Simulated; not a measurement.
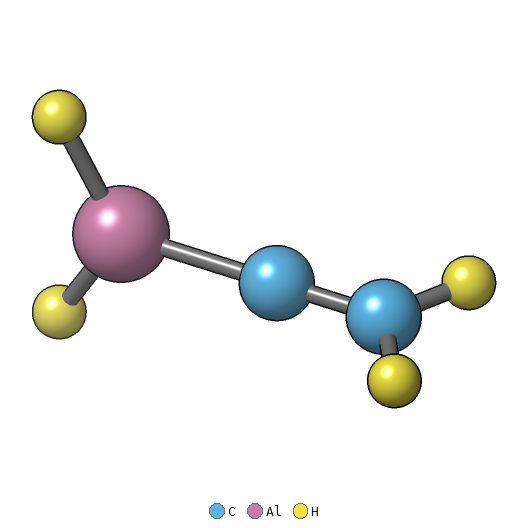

The species is neutral and a spin doublet. The geometry was computed by an optimisation with PBE0-D4/def2-TZVP. No frequency run is at hand to confirm it as a minimum. Method: UKS PBE0-D4/def2-TZVP.

Computed properties:

The species is C2H4Al.
- dipole moment: 1.06 D
- ⟨S²⟩ of the determinant: 0.759
- dispersion correction: −8.0 kJ/mol

The PBE0-D4/def2-TZVP run behind this (7 atoms in its input) needed 6.5 s of wall time on 2 threads of AMD EPYC 9R45. The host was shared, so the time is rough. The program was a development build.
